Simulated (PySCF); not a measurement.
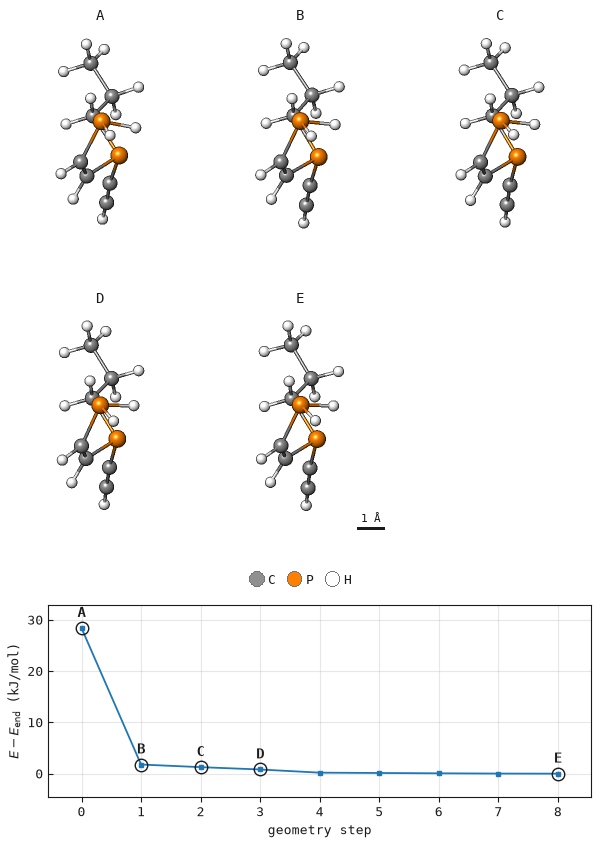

Frames of a relaxation of C$_{7}$H$_{12}$P$_{2}$, marked on the history of the run. Style: ball-and-stick. Shown from a free direction.

The start comes from GFN2-xTB. Its atoms were then displaced at random by about 0.01 Å.

Method: PySCF 2.14.0, density-fitted response routines, PBE0-D3(BJ)/def2-SVP geometry optimisation, gas phase. 

**What happens along the run?**

The largest move after the best rigid fit is that of an H atom, 0.24 Å. Largest moves by element: H 0.24 Å, P 0.15 Å, C 0.11 Å. Near-neighbour distances that change, for instance: P–P 3.311 → 3.439 Å, H–P 1.370 → 1.429 Å, C–C 1.178 → 1.217 Å, H–P 1.398 → 1.432 Å. Bond angles that change, for instance: C–C–H 122.6° → 119.4°, C–C–H 176.3° → 179.4°, C–P–C 97.2° → 100.1°. Over 8 geometry steps the energy falls by 28.4 kJ/mol. From step 0 to 1: an H atom moves most (0.16 Å), energy −26.6 kJ/mol. From step 1 to 2: an H atom moves most (0.15 Å), energy −0.51 kJ/mol. From step 2 to 3: P and H atoms move most (0.18 Å), energy −0.46 kJ/mol. From step 3 to 8: an H atom moves most (0.11 Å), energy −0.82 kJ/mol.

The PBE0-D3(BJ)/def2-SVP geometry optimisation behind this (21 atoms in its input) took 2.6 min on one thread of AMD EPYC 7R43, with a peak memory of 0.87 GiB. The host was shared, so the time is rough.
